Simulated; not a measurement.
**C$_{3}$H$_{4}$CuFN$_{2}$ (Cu(pzH)F): density, localisation and related maps**

Input

```
crystal:
  periodic: [false, false, false]
  atoms:
    - {symbol: Cu, position_ang: [-0.034060, 0.048263, -2.510939]}
    - {symbol: N, position_ang: [-0.050067, 0.053046, -0.659648]}
    - {symbol: C, position_ang: [-0.797479, 0.769502, 0.208555]}
    - {symbol: C, position_ang: [-0.465382, 0.439584, 1.540481]}
    - {symbol: C, position_ang: [0.534564, -0.525428, 1.437799]}
    - {symbol: N, position_ang: [0.749002, -0.723468, 0.109152]}
    - {symbol: H, position_ang: [-1.534576, 1.484109, -0.173217]}
    - {symbol: H, position_ang: [-0.896514, 0.849844, 2.458538]}
    - {symbol: H, position_ang: [1.100574, -1.077093, 2.195585]}
    - {symbol: H, position_ang: [1.407795, -1.356642, -0.346259]}
    - {symbol: F, position_ang: [-0.013858, 0.038283, -4.260067]}
basis:
  gaussian: {orbitals: def2-TZVP, initial_orbitals: start.molden}
hamiltonian: {xc: pbe0, dispersion: d4}
scf: {omitted_lower_state_checks: [starts]}
output: {orbitals: {seedname: orbitals}}
```

Run with:

```sh
dft run in.yaml --threads 4 --pin off --events-out ev --progress --plain --max-ram 4787MiB
```

Geometry: PBE-D4/def2-SVP.

Computed with RKS PBE0-D4/def2-TZVP.

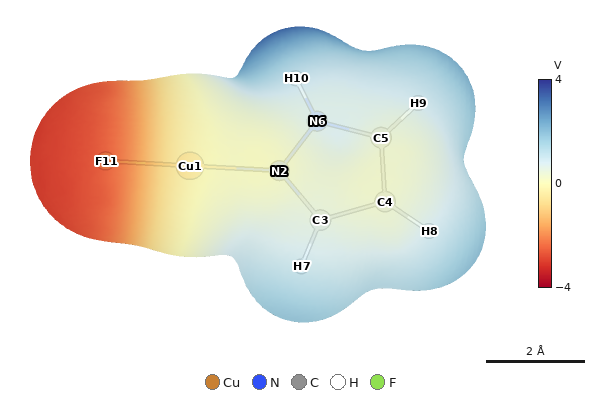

Figure 1. The molecular electrostatic potential painted on the density surface at 0.002 e/bohr³, seen at a tilt; the colour scale runs from red (negative) to blue (positive).

Which sites attract a positive test charge, and which a negative one?

A positive charge is drawn to the negative regions and a negative charge to the positive ones. The most negative region (about −3.0 V) lies over F11, the most positive (about +3.4 V) over H10.

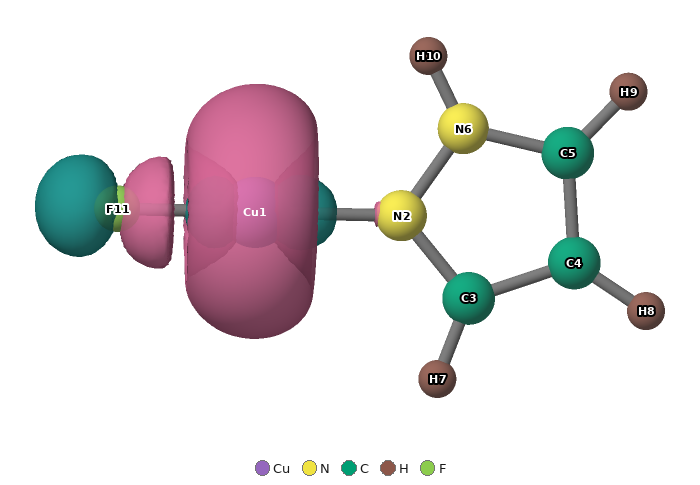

Figure 2. The HOMO at ±0.1 Å⁻³ᐟ² (teal and pink are the two phases), seen across its widest extent.

What is the character of this orbital?

Its weight (Hirshfeld) is mainly on Cu1 (about 85 %) and F11 (about 10 %). Its energy is −6.34 eV.

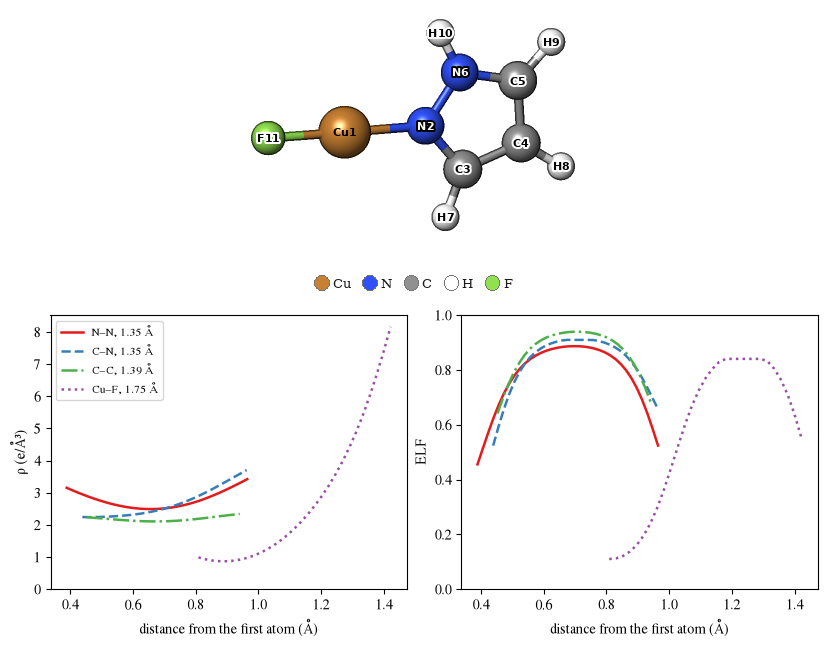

Figure 3. Electron density and electron localisation function along straight lines between neighbouring atoms. The curves leave out the atomic cores. The structure is drawn too.

Compare the contacts.

N–N (1.35 Å): ρ at the midpoint is about 2.5 e/Å³; the ELF peaks at about 0.90 between the atoms: a covalent bond.
C–N (1.35 Å): ρ is about 2.4 e/Å³ halfway; the ELF peaks at about 0.90 between the atoms; a covalent bond.
C–C (1.39 Å): ρ at the midpoint is about 2.1 e/Å³; the ELF peaks at about 0.95 between the atoms: localised, covalent bonding.
Cu–F (1.75 Å): the density is about 0.87 e/Å³ at the midpoint; the ELF peaks at about 0.85 in the valence shell of F, 0.6 Å from its nucleus, and is about 0.15 at the midpoint.

Cost: the PBE0-D4/def2-TZVP single point behind this (11 atoms in its input) took 6 s of wall time on 4 threads of Intel Xeon at 2.7 GHz. The host was shared, so the time is rough. The program was a development build.
